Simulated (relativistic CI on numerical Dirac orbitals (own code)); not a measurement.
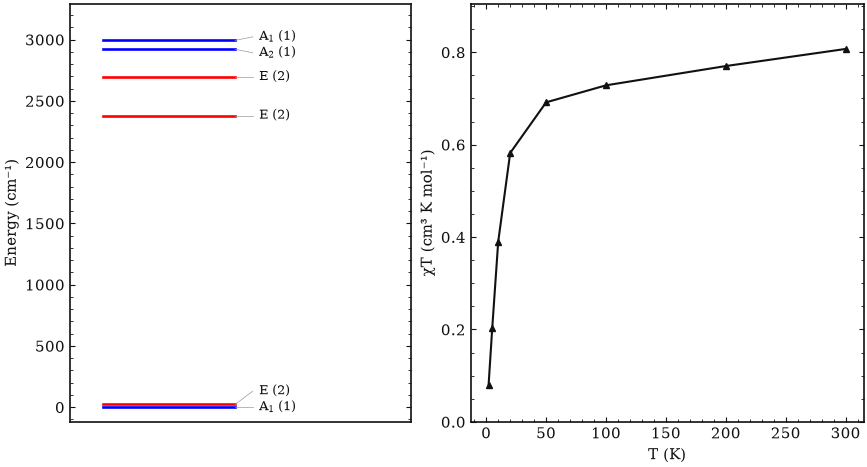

Mn⁵⁺ (3d²) in a field of D3d symmetry with 10Dq = 18,200, Dσ = 440, Dτ = −380 cm⁻¹. Labels give the double-group representation and, in brackets, the degeneracy; the lowest 6 of 30 levels are drawn. Computed by relativistic CI on Dirac orbitals, KLI exchange-only orbitals, Breit term, model QED, valence Slater integrals scaled by 0.75. One open-shell configuration in a parametric field without covalency; powder susceptibility by Van Vleck's formula.

> Describe the ground state and the magnetism.

The free ion's lowest level is ³F₂. The ground level is A₁, a singlet, with total spin S = 1.00 (from expectation values). The next level lies at 22 cm⁻¹ (E). The field lowers the ground state by 12,600 cm⁻¹ against the free ion. χT is 0.0808 cm³ K mol⁻¹ at 2 K, 0.692 at 50 K and 0.807 at 300 K, an effective moment of 2.54 μB at room temperature.
